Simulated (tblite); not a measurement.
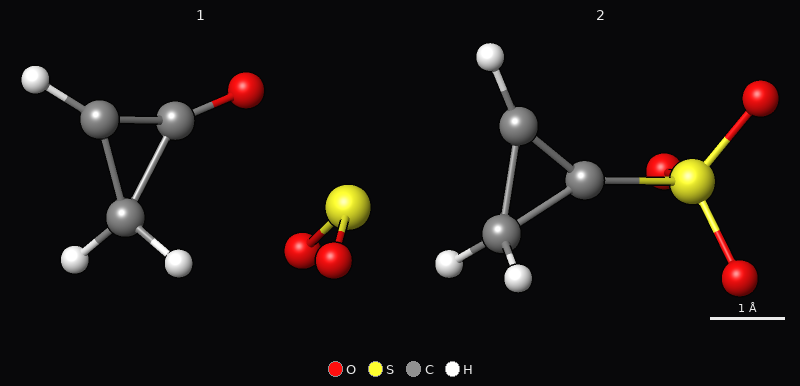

Two geometries of C3H3O3S (multiplicity 2), drawn at one scale. One is the start of a relaxation, the other its converged end. The picture is a ball-and-stick view, seen from a free direction.

Level of theory: GFN2-xTB geometry optimisation, gas phase (tblite). 

**Which geometry has the lower energy?**

Structure 1 is the relaxed one. The largest move after the best rigid fit is that of an O atom, 2.75 Å. Largest moves by element: O 2.75 Å, H 1.09 Å, S 0.85 Å, C 0.83 Å. Near-neighbour distances that change, for instance: C–O 2.805 → 1.219 Å, C–S 1.762 → 2.840 Å, O–S 1.667 → 2.164 Å, O–S 1.506 → 1.439 Å. New bonds form, among them: C–O (2.81 → 1.22 Å). Bonds break, among them: C–S (1.76 → 2.84 Å). Among the angles between lasting bonds that change: C–C–H 112.9° → 127.0°, C–C–H 152.8° → 142.7°, C–C–H 117.3° → 108.5°. Over 181 geometry steps the energy falls by 316.4 kJ/mol. Cost: 0.82 s on 1 thread of Arm Neoverse V2 (shared host).
